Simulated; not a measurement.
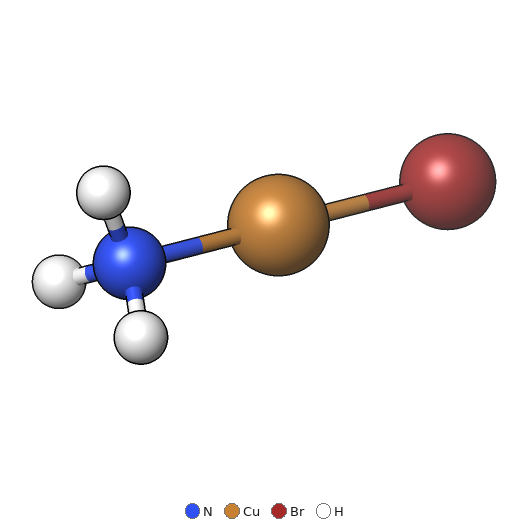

Starting geometry of the run.

Input:

```yaml
crystal:
  periodic: [false, false, false]
  atoms:
    - {symbol: N, position_ang: [-0.800831, 0.001608, 0.192799]}
    - {symbol: Cu, position_ang: [1.089293, -0.025948, -0.276489]}
    - {symbol: Br, position_ang: [3.237325, -0.059525, -0.809525]}
    - {symbol: H, position_ang: [-1.232247, -0.905552, 0.047480]}
    - {symbol: H, position_ang: [-1.313361, 0.674881, -0.367719]}
    - {symbol: H, position_ang: [-0.938079, 0.250535, 1.167154]}
basis:
  gaussian: {orbitals: def2-SVP}
hamiltonian: {xc: {name: BLYP}}
md: {timestep: 1 fs, n_steps: 50, ensemble: nvt_nose_hoover, temperature: 300, initial_velocities: maxwell_boltzmann, seed: 957}
```

It was started with:

```sh
dft run in.yaml --threads 4 --pin off --events-out ev --progress --plain --max-ram 10444MiB
```

What the program printed (its end):

```
mean field -116214.80337921 eV, -4270.8152509628 hartree, gradient 2.1e-5 eV, S^2 0.000000; 1 other end points of the search recorded, 0 dependent functions left out
the calculation of the forces begins
reference -116214.80372228 eV, -4270.8152635705 hartree; 37, 37 occupied and 55, 55 virtual orbitals, 1075 factors
md step    50: t =    50.00 fs  T =   113.0 K  F+E_penalty+E_count = -116214.80337921 eV  E_kin = 0.058444 eV  conserved = -116214.75275477 eV  (28 SCF iters)
Total energy: -116214.80372228 eV, -4270.8152635705 hartree
Atom 0 at    -0.898846     0.061007     0.014997 Å, force     1.760158     0.403876     0.407982 eV/Å
Atom 1 at     1.103788    -0.057233    -0.166859 Å, force    -0.231404     0.167803    -0.213506 eV/Å
Atom 2 at     3.243963    -0.047895    -0.855295 Å, force    -0.031521    -0.047527     0.139541 eV/Å
Atom 3 at    -1.200837    -0.862694    -0.241876 Å, force    -0.727375    -0.807007    -0.039731 eV/Å
Atom 4 at    -1.179852     0.745658    -0.672419 Å, force    -0.436406     0.445997    -0.518517 eV/Å
Atom 5 at    -1.180994     0.361870     0.948855 Å, force    -0.333452    -0.163143     0.224231 eV/Å
Dipole moment:    -1.730655     0.048752     0.339067 e Å
```

The calculation finished and met its thresholds.

The run behind this (6 atoms in its input) needed 39 s of wall time on 4 threads of Arm Neoverse V2. The host was shared with other jobs. The program was a development build.
